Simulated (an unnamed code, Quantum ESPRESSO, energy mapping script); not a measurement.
**CrSe2 in the CdI2 structure: J from the energies of magnetic orders**

Wanted: the magnetic order of CrSe2 in the CdI2 structure, its couplings and an estimate of its ordering temperature, by LDA+U (3.85 eV), QE, GBRV.

Main program and level: Quantum ESPRESSO 7.5; LDA with U = 3.85 eV on Cr d, ortho-atomic projectors; plane waves, U on orthogonalised atomic orbitals unless named otherwise, collinear spin, no spin–orbit coupling.

### Step 1. Starting point

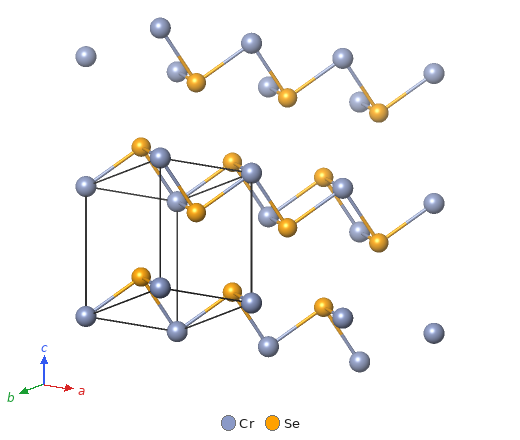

Start, viewed from a free direction; chromium light blue, selenium orange. 3×1×2 cells are drawn. Bonds to atoms that aren't drawn are left out. Some periodic images of atoms are drawn too.

Structure file:

```cif
data_structure
_symmetry_space_group_name_H-M 'P 1'
_symmetry_Int_Tables_number 1
_cell_length_a 3.5281
_cell_length_b 3.5281
_cell_length_c 5.3083
_cell_angle_alpha 90.000
_cell_angle_beta 90.000
_cell_angle_gamma 120.000
_cell_volume 57.22
loop_
_atom_site_label
_atom_site_type_symbol
_atom_site_fract_x
_atom_site_fract_y
_atom_site_fract_z
_atom_site_occupancy
Cr1 Cr 0.00000 0.00000 0.00000 1
Se2 Se 0.33333 0.66667 0.26941 1
Se3 Se 0.66667 0.33333 0.73059 1
```

This cell was built for the study (CdI2 prototype, lattice guessed from radii), not taken from an experiment; the compound need not form in this structure.

The cell was relaxed beforehand in the unnamed code under PBEsol with U = 3.68 eV on Cr d, ortho-atomic projectors, D3(BJ) dispersion, from parallel moments.

The U corrects the self-interaction that lets semilocal functionals spread d and f electrons too far. Its value here is typed, not computed. These runs use Quantum ESPRESSO.

### Step 2. Order 1: parallel, cell A of 6 atoms

Each cell gets its own parallel run on the same mesh, so that most of the mesh error cancels in the differences.

The potential files are GBRV's for LDA; pw.x takes the functional from them.

The input, pw.in:

```
&control
  calculation = 'scf'
  prefix = 'pw'
  outdir = './tmp/'
  pseudo_dir = './pseudo/'
  verbosity = 'low'
/
&system
  ibrav = 0
  nat = 6
  ntyp = 2
  ecutwfc = 45
  ecutrho = 360
  nbnd = 41
  occupations = 'smearing'
  smearing = 'fd'
  degauss = 0.00367493
  nspin = 2
  starting_magnetization(1) = 0.2143
/
&electrons
  conv_thr = 1.5e-08
  electron_maxstep = 120
  mixing_beta = 0.3
  mixing_mode = 'plain'
/
ATOMIC_SPECIES
  Cr 51.9961 Cr.upf
  Se 78.9710 Se.upf
CELL_PARAMETERS angstrom
  -3.52805220 0.00000000 0.00000000
  0.00000000 0.00000000 -5.30832437
  0.00000000 -6.11076566 0.00000000
ATOMIC_POSITIONS crystal
  Cr 0.50000000 0.00000000 0.50000000
  Cr 0.00000000 0.00000000 0.00000000
  Se 0.50000000 0.73059478 0.16666667
  Se 0.00000000 0.73059478 0.66666667
  Se 0.00000000 0.26940522 0.33333333
  Se 0.50000000 0.26940522 0.83333333
K_POINTS automatic
  8 6 5 0 0 0
HUBBARD {ortho-atomic}
U Cr-3d 3.85
```

Started as:

```bash
> OMP_NUM_THREADS=1 mpirun -n 4 pw.x -nk 4 -in pw.in > pw.out
```

The program printed:

```text
Program PWSCF v.7.5 starts
[...]
unit-cell volume          =     772.2976 (a.u.)^3
     number of atoms/cell      =            6
[...]
number of electrons       =        52.00
     number of Kohn-Sham states=           41
     kinetic-energy cutoff     =      45.0000  Ry
     charge density cutoff     =     360.0000  Ry
     scf convergence threshold =      1.5E-08
[...]
Exchange-correlation= SLA  PZ   NOGX NOGC
[...]
Hubbard projectors: ortho-atomic
     Hubbard parameters of DFT+U (Dudarev formulation) in eV:
[...]
atomic species   magnetization
[...]
4 Sym. Ops., with inversion, found
[...]
number of k points=    80  Fermi-Dirac smearing, width (Ry)=  0.0037
[...]
Number of occupied Hubbard levels =    6.8000
     Atomic wfc used for Hubbard projectors are orthogonalized
[...]
iteration #  1     ecut=    45.00 Ry     beta= 0.30
[...]
Number of occupied Hubbard levels =    7.6074
[...]
total energy              =    -523.14578262 Ry
     estimated scf accuracy    <       1.24480352 Ry
     total magnetization       =     4.38 Bohr mag/cell
     absolute magnetization    =     6.55 Bohr mag/cell
     iteration #  2     ecut=    45.00 Ry     beta= 0.30
[...]
total energy              =    -523.32180261 Ry
     estimated scf accuracy    <       1.56694462 Ry
     total magnetization       =     5.65 Bohr mag/cell
     absolute magnetization    =     7.54 Bohr mag/cell
     iteration #  3     ecut=    45.00 Ry     beta= 0.30
[...]
total energy              =    -523.48734558 Ry
     estimated scf accuracy    <       0.06135440 Ry
     total magnetization       =     5.26 Bohr mag/cell
     absolute magnetization    =     7.32 Bohr mag/cell
     iteration #  4     ecut=    45.00 Ry     beta= 0.30
[...]
total energy              =    -523.50432530 Ry
     estimated scf accuracy    <       0.01835420 Ry
     total magnetization       =     5.35 Bohr mag/cell
     absolute magnetization    =     7.52 Bohr mag/cell
     iteration #  5     ecut=    45.00 Ry     beta= 0.30
[...]
total energy              =    -523.50717364 Ry
     estimated scf accuracy    <       0.00437689 Ry
     total magnetization       =     5.37 Bohr mag/cell
     absolute magnetization    =     7.66 Bohr mag/cell
     iteration #  6     ecut=    45.00 Ry     beta= 0.30
[...]
total energy              =    -523.50762671 Ry
     estimated scf accuracy    <       0.00029896 Ry
     total magnetization       =     5.35 Bohr mag/cell
     absolute magnetization    =     7.72 Bohr mag/cell
     iteration #  7     ecut=    45.00 Ry     beta= 0.30
[...]
total energy              =    -523.50771279 Ry
     estimated scf accuracy    <       0.00018010 Ry
     total magnetization       =     5.35 Bohr mag/cell
     absolute magnetization    =     7.75 Bohr mag/cell
     iteration #  8     ecut=    45.00 Ry     beta= 0.30
[...]
total energy              =    -523.50774458 Ry
     estimated scf accuracy    <       0.00002367 Ry
     total magnetization       =     5.35 Bohr mag/cell
     absolute magnetization    =     7.76 Bohr mag/cell
     iteration #  9     ecut=    45.00 Ry     beta= 0.30
[...]
total energy              =    -523.50776233 Ry
     estimated scf accuracy    <       0.00001021 Ry
     total magnetization       =     5.35 Bohr mag/cell
     absolute magnetization    =     7.77 Bohr mag/cell
     iteration # 10     ecut=    45.00 Ry     beta= 0.30
[...]
total energy              =    -523.50776922 Ry
     estimated scf accuracy    <       0.00000150 Ry
     total magnetization       =     5.35 Bohr mag/cell
     absolute magnetization    =     7.79 Bohr mag/cell
     iteration # 11     ecut=    45.00 Ry     beta= 0.30
[...]
total energy              =    -523.50776977 Ry
     estimated scf accuracy    <       0.00000038 Ry
     total magnetization       =     5.35 Bohr mag/cell
     absolute magnetization    =     7.79 Bohr mag/cell
     iteration # 12     ecut=    45.00 Ry     beta= 0.30
[...]
total energy              =    -523.50777016 Ry
     estimated scf accuracy    <       0.00000004 Ry
     total magnetization       =     5.35 Bohr mag/cell
     absolute magnetization    =     7.79 Bohr mag/cell
     iteration # 13     ecut=    45.00 Ry     beta= 0.30
[...]
total energy              =    -523.50777019 Ry
     estimated scf accuracy    <       0.00000002 Ry
     total magnetization       =     5.35 Bohr mag/cell
     absolute magnetization    =     7.79 Bohr mag/cell
     iteration # 14     ecut=    45.00 Ry     beta= 0.30
[...]
Magnetic moment per site  (integrated on atomic sphere of radius R)
     atom   1 (R=0.291)  charge= 12.1325  magn=  2.9881
     atom   2 (R=0.291)  charge= 12.1325  magn=  2.9881
     atom   3 (R=0.291)  charge=  3.6993  magn= -0.2201
     atom   4 (R=0.291)  charge=  3.6993  magn= -0.2201
     atom   5 (R=0.291)  charge=  3.6993  magn= -0.2201
     atom   6 (R=0.291)  charge=  3.6993  magn= -0.2201
     End of self-consistent calculation
     =================== HUBBARD OCCUPATIONS ===================
     ------------------------ ATOM    1 ------------------------
     Tr[ns(  1)] (up, down, total) =   3.95119  0.59155  4.54274
     Atomic magnetic moment for atom   1 =   3.35964
     SPIN  1
     eigenvalues:
       0.549  0.549  0.950  0.951  0.952
     eigenvectors (columns):
      -0.003 -0.000 -0.814 -0.000 -0.581
       0.000 -0.838  0.000 -0.545  0.000
      -0.837 -0.000  0.320 -0.000 -0.444
      -0.548 -0.000 -0.485  0.000  0.682
       0.000 -0.545 -0.000  0.838 -0.000
     occupation matrix ns (before diag.):
       0.951 -0.000 -0.000 -0.001  0.000
      -0.000  0.669 -0.000  0.000 -0.183
      -0.000 -0.000  0.669 -0.185  0.000
      -0.001  0.000 -0.185  0.831 -0.000
[...]
SPIN  2
     eigenvalues:
[...]
eigenvectors (columns):
[...]
occupation matrix ns (before diag.):
[...]
------------------------ ATOM    2 ------------------------
     Tr[ns(  2)] (up, down, total) =   3.95119  0.59155  4.54274
     Atomic magnetic moment for atom   2 =   3.35963
     SPIN  1
     eigenvalues:
[...]
eigenvectors (columns):
[...]
occupation matrix ns (before diag.):
[...]
SPIN  2
     eigenvalues:
[...]
eigenvectors (columns):
[...]
occupation matrix ns (before diag.):
       0.048 -0.000  0.000  0.000  0.000
      -0.000  0.165 -0.000  0.000  0.081
       0.000 -0.000  0.165  0.081  0.000
       0.000  0.000  0.081  0.107 -0.000
       0.000  0.081  0.000 -0.000  0.107
     Number of occupied Hubbard levels =    9.0855
     Number of k-points >= 100: set verbosity='high' to print the bands.
     the Fermi energy is     8.5166 ev
!    total energy              =    -523.50777019 Ry
     estimated scf accuracy    <          4.8E-09 Ry
     smearing contrib. (-TS)   =      -0.00168125 Ry
     internal energy E=F+TS    =    -523.50608894 Ry
     The total energy is F=E-TS. E is the sum of the following terms:
     one-electron contribution =    -246.46713334 Ry
     hartree contribution      =     144.46956240 Ry
     xc contribution           =    -161.88680281 Ry
     ewald contribution        =    -259.93878683 Ry
     Hubbard energy            =       0.31707165 Ry
     total magnetization       =     5.35 Bohr mag/cell
     absolute magnetization    =     7.79 Bohr mag/cell
     convergence has been achieved in  14 iterations
=------------------------------------------------------------------------------=
   JOB DONE.
=------------------------------------------------------------------------------=
```

Run time: 2.3 min. Hardware: 4 MPI ranks of Arm Neoverse V2, shared host; peak memory 1.1 GiB; 9.2 min of CPU time.

Spin moment in the sphere by atom:

```csv
atom,spin moment in the sphere (μB)
Cr1,2.99
Cr2,2.99
Se3,-0.22
Se4,-0.22
Se5,-0.22
Se6,-0.22
```

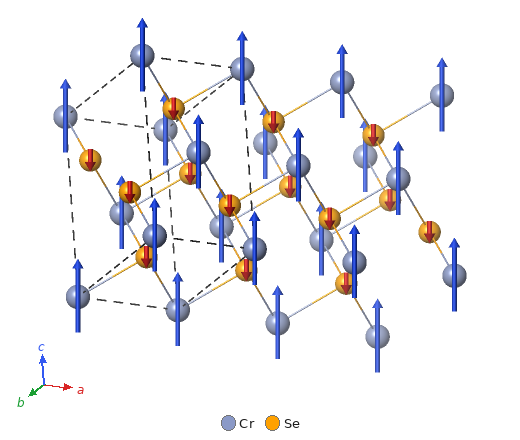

Spin moment in the sphere as arrows, the longest 2.99 μB. Up and down stand for the sign. Arrows give size and sign along the axis of quantisation, drawn up and down the page. Each arrow also spans its atom, so small moments look longer than they are. The two directions have two colours. 3×1×1 cells are drawn. Some periodic images of atoms are drawn too.

The run ends ferromagnetic.

### Step 3. Order 2: compensated +−, cell A of 6 atoms

This order reverses 4 of the 6 neighbours at 3.53 Å, 0 of the 2 neighbours at 5.31 Å and 4 of the 6 neighbours at 6.11 Å, counted for an average magnetic atom.

pw.in: that of step 2 with these lines changed.

```diff
@@ -10,6 +10,6 @@
   nat = 6
-  ntyp = 2
+  ntyp = 3
   ecutwfc = 45
   ecutrho = 360
-  nbnd = 41
+  nbnd = 38
   occupations = 'smearing'
@@ -19,2 +19,3 @@
   starting_magnetization(1) = 0.2143
+  starting_magnetization(2) = -0.2143
 /
@@ -27,3 +28,4 @@
 ATOMIC_SPECIES
-  Cr 51.9961 Cr.upf
+  Cr1 51.9961 Cr.upf
+  Cr2 51.9961 Cr.upf
   Se 78.9710 Se.upf
@@ -34,4 +36,4 @@
 ATOMIC_POSITIONS crystal
-  Cr 0.50000000 0.00000000 0.50000000
-  Cr 0.00000000 0.00000000 0.00000000
+  Cr1 0.50000000 0.00000000 0.50000000
+  Cr2 0.00000000 0.00000000 0.00000000
   Se 0.50000000 0.73059478 0.16666667
@@ -43,2 +45,3 @@
 HUBBARD {ortho-atomic}
-U Cr-3d 3.85
+U Cr1-3d 3.85
+U Cr2-3d 3.85
```

The program printed:

```text
[banner, memory and clock lines left out]
Program PWSCF v.7.5 starts
[...]
unit-cell volume          =     772.2976 (a.u.)^3
     number of atoms/cell      =            6
[...]
number of electrons       =        52.00
     number of Kohn-Sham states=           38
     kinetic-energy cutoff     =      45.0000  Ry
     charge density cutoff     =     360.0000  Ry
     scf convergence threshold =      1.5E-08
[...]
Exchange-correlation= SLA  PZ   NOGX NOGC
[...]
Hubbard projectors: ortho-atomic
     Hubbard parameters of DFT+U (Dudarev formulation) in eV:
[...]
atomic species   magnetization
[...]
4 Sym. Ops., with inversion, found
[...]
number of k points=    80  Fermi-Dirac smearing, width (Ry)=  0.0037
[...]
Number of occupied Hubbard levels =    6.8000
     Atomic wfc used for Hubbard projectors are orthogonalized
[...]
iteration #  1     ecut=    45.00 Ry     beta= 0.30
[...]
Number of occupied Hubbard levels =    7.6242
[...]
total energy              =    -523.15689264 Ry
     estimated scf accuracy    <       1.20912716 Ry
     total magnetization       =    -0.00 Bohr mag/cell
     absolute magnetization    =     6.13 Bohr mag/cell
     iteration #  2     ecut=    45.00 Ry     beta= 0.30
[...]
total energy              =    -523.32933480 Ry
     estimated scf accuracy    <       1.45154201 Ry
     total magnetization       =    -0.00 Bohr mag/cell
     absolute magnetization    =     7.20 Bohr mag/cell
     iteration #  3     ecut=    45.00 Ry     beta= 0.30
[...]
total energy              =    -523.48137083 Ry
     estimated scf accuracy    <       0.06069710 Ry
     total magnetization       =    -0.00 Bohr mag/cell
     absolute magnetization    =     6.87 Bohr mag/cell
[...]
total energy              =    -523.50069266 Ry
[...]
iteration # 13     ecut=    45.00 Ry     beta= 0.30
[...]
total energy              =    -523.50069269 Ry
     estimated scf accuracy    <       0.00000002 Ry
     total magnetization       =     0.00 Bohr mag/cell
     absolute magnetization    =     7.22 Bohr mag/cell
     iteration # 14     ecut=    45.00 Ry     beta= 0.30
[...]
Magnetic moment per site  (integrated on atomic sphere of radius R)
     atom   1 (R=0.291)  charge= 12.1295  magn=  2.9814
     atom   2 (R=0.291)  charge= 12.1294  magn= -2.9814
     atom   3 (R=0.291)  charge=  3.6998  magn=  0.0593
     atom   4 (R=0.291)  charge=  3.6997  magn= -0.0594
     atom   5 (R=0.291)  charge=  3.6997  magn= -0.0594
     atom   6 (R=0.291)  charge=  3.6998  magn=  0.0593
     End of self-consistent calculation
     =================== HUBBARD OCCUPATIONS ===================
     ------------------------ ATOM    1 ------------------------
     Tr[ns(  1)] (up, down, total) =   3.94371  0.59126  4.53497
     Atomic magnetic moment for atom   1 =   3.35245
     SPIN  1
     eigenvalues:
       0.539  0.549  0.945  0.952  0.959
     eigenvectors (columns):
       0.000 -0.036 -0.967 -0.000 -0.254
      -0.821 -0.000 -0.000 -0.572  0.000
[...]
occupation matrix ns (before diag.):
[...]
SPIN  2
     eigenvalues:
[...]
eigenvectors (columns):
[...]
occupation matrix ns (before diag.):
[...]
------------------------ ATOM    2 ------------------------
     Tr[ns(  2)] (up, down, total) =   0.59126  3.94371  4.53496
     Atomic magnetic moment for atom   2 =  -3.35245
     SPIN  1
     eigenvalues:
[...]
eigenvectors (columns):
[...]
occupation matrix ns (before diag.):
[...]
SPIN  2
     eigenvalues:
[...]
eigenvectors (columns):
[...]
occupation matrix ns (before diag.):
[...]
-0.011  0.000 -0.190  0.828 -0.000
       0.000 -0.194  0.000 -0.000  0.817
     Number of occupied Hubbard levels =    9.0699
     Number of k-points >= 100: set verbosity='high' to print the bands.
     the Fermi energy is     8.6122 ev
!    total energy              =    -523.50069269 Ry
     estimated scf accuracy    <          1.3E-09 Ry
     smearing contrib. (-TS)   =      -0.00176695 Ry
     internal energy E=F+TS    =    -523.49892574 Ry
     The total energy is F=E-TS. E is the sum of the following terms:
     one-electron contribution =    -246.38843651 Ry
     hartree contribution      =     144.39219359 Ry
     xc contribution           =    -161.87934820 Ry
     ewald contribution        =    -259.93878683 Ry
     Hubbard energy            =       0.31545221 Ry
     total magnetization       =     0.00 Bohr mag/cell
     absolute magnetization    =     7.23 Bohr mag/cell
     convergence has been achieved in  14 iterations
```

It took 2.2 min on 4 MPI ranks; peak memory 1.1 GiB.

Spin moment in the sphere by atom:

```csv
atom,spin moment in the sphere (μB)
Cr1,2.98
Cr2,-2.98
Se3,0.06
Se4,-0.06
Se5,-0.06
Se6,0.06
```

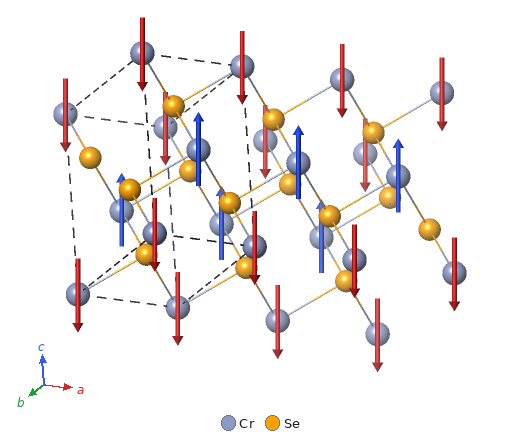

Spin moment in the sphere as arrows, the longest 2.98 μB. Up and down stand for the sign. Arrows give size and sign along the axis of quantisation, drawn up and down the page. The two directions have two colours. 3×1×1 cells are drawn. Some periodic images of atoms are drawn too.

The run ends antiferromagnetic, 48.44 meV a magnetic atom above the parallel order of its cell (energies taken at zero occupation width, not the printed F).

### Step 4. Run 3 (parallel; cell B, 6 atoms)

A new cell needs its own zero of energy.

This run holds the same structure in another cell (b 5.308 → 3.528 Å, c 6.111 → 10.617 Å, γ 90.0 → 120.0°).

The input, pw.in:

```
&control
  calculation = 'scf'
  prefix = 'pw'
  outdir = './tmp/'
  pseudo_dir = './pseudo/'
  verbosity = 'low'
/
&system
  ibrav = 0
  nat = 6
  ntyp = 2
  ecutwfc = 45
  ecutrho = 360
  nbnd = 41
  occupations = 'smearing'
  smearing = 'fd'
  degauss = 0.00367493
  nspin = 2
  starting_magnetization(1) = 0.2143
/
&electrons
  conv_thr = 1.5e-08
  electron_maxstep = 120
  mixing_beta = 0.3
  mixing_mode = 'plain'
/
ATOMIC_SPECIES
  Cr 51.9961 Cr.upf
  Se 78.9710 Se.upf
CELL_PARAMETERS angstrom
  3.52805220 0.00000000 0.00000000
  -1.76402610 3.05538283 0.00000000
  0.00000000 0.00000000 10.61664873
ATOMIC_POSITIONS crystal
  Cr 0.00000000 0.00000000 0.00000000
  Cr 0.00000000 0.00000000 0.50000000
  Se 0.33333333 0.66666667 0.13470261
  Se 0.33333333 0.66666667 0.63470261
  Se 0.66666667 0.33333333 0.36529739
  Se 0.66666667 0.33333333 0.86529739
K_POINTS automatic
  10 10 3 0 0 0
HUBBARD {ortho-atomic}
U Cr-3d 3.85
```

The program printed:

```text
[banner, memory and clock lines left out]
Program PWSCF v.7.5 starts
[...]
unit-cell volume          =     772.2976 (a.u.)^3
     number of atoms/cell      =            6
[...]
number of electrons       =        52.00
     number of Kohn-Sham states=           41
     kinetic-energy cutoff     =      45.0000  Ry
     charge density cutoff     =     360.0000  Ry
[...]
The total energy is F=E-TS. E is the sum of the following terms:
     one-electron contribution =    -246.46079230 Ry
     hartree contribution      =     144.46200719 Ry
     xc contribution           =    -161.88592215 Ry
     ewald contribution        =    -259.93878696 Ry
     Hubbard energy            =       0.31786490 Ry
     total magnetization       =     5.31 Bohr mag/cell
     absolute magnetization    =     7.81 Bohr mag/cell
     convergence has been achieved in  14 iterations
[key lines of the parts left out:]
!    total energy              =    -523.50740912 Ry
the Fermi energy is     8.5485 ev
```

Elapsed: 75 s, on 4 MPI ranks; peak memory 0.83 GiB; 5 min of CPU time.

The run ends ferromagnetic. For each magnetic atom its energy differs from the parallel run of the first cell by 2.79 meV, an error that one common reference would have brought in.

### Step 5. Order 4: compensated +−, cell B of 6 atoms

This order reverses 0 of the 6 neighbours at 3.53 Å, 2 of the 2 neighbours at 5.31 Å and 0 of the 6 neighbours at 6.11 Å, counted for an average magnetic atom.

pw.in: that of step 4 with these lines changed.

```diff
@@ -10,6 +10,6 @@
   nat = 6
-  ntyp = 2
+  ntyp = 3
   ecutwfc = 45
   ecutrho = 360
-  nbnd = 41
+  nbnd = 38
   occupations = 'smearing'
@@ -19,2 +19,3 @@
   starting_magnetization(1) = 0.2143
+  starting_magnetization(2) = -0.2143
 /
@@ -27,3 +28,4 @@
 ATOMIC_SPECIES
-  Cr 51.9961 Cr.upf
+  Cr1 51.9961 Cr.upf
+  Cr2 51.9961 Cr.upf
   Se 78.9710 Se.upf
@@ -34,4 +36,4 @@
 ATOMIC_POSITIONS crystal
-  Cr 0.00000000 0.00000000 0.00000000
-  Cr 0.00000000 0.00000000 0.50000000
+  Cr1 0.00000000 0.00000000 0.00000000
+  Cr2 0.00000000 0.00000000 0.50000000
   Se 0.33333333 0.66666667 0.13470261
@@ -43,2 +45,3 @@
 HUBBARD {ortho-atomic}
-U Cr-3d 3.85
+U Cr1-3d 3.85
+U Cr2-3d 3.85
```

The program printed:

```text
[banner, memory and clock lines left out]
Program PWSCF v.7.5 starts
[...]
unit-cell volume          =     772.2976 (a.u.)^3
     number of atoms/cell      =            6
[...]
number of electrons       =        52.00
     number of Kohn-Sham states=           38
     kinetic-energy cutoff     =      45.0000  Ry
     charge density cutoff     =     360.0000  Ry
[...]
The total energy is F=E-TS. E is the sum of the following terms:
     one-electron contribution =    -246.51776499 Ry
     hartree contribution      =     144.55084304 Ry
     xc contribution           =    -161.91162362 Ry
     ewald contribution        =    -259.93878696 Ry
     Hubbard energy            =       0.30933494 Ry
     total magnetization       =    -0.00 Bohr mag/cell
     absolute magnetization    =     7.97 Bohr mag/cell
     convergence has been achieved in  14 iterations
[key lines of the parts left out:]
!    total energy              =    -523.50995945 Ry
the Fermi energy is     8.5948 ev
```

Run time: 69 s. Hardware: 4 MPI ranks; peak memory 0.88 GiB; 4.6 min of CPU time.

The run ends antiferromagnetic, 16.73 meV a magnetic atom below the parallel order of its cell (energies taken at zero occupation width, not the printed F).

[end of part 1 of 2]

[Logs and program files are shortened in this print: banners, set-up blocks, solver, clock and traceback lines can be left out without a mark of their own.]

[Logs are printed without paths, hosts, clocks, repeated set-up lines and the standing remarks that a program may print on its own settings, such as how far it seeks lower states.]

[Hosts, paths, dates, database ids (printed as entryN), source tags and the programs' standing remarks are cut or masked in the printed files.]

[Where a cell is said to come from a database of computed structures, the database is the Materials Project.]
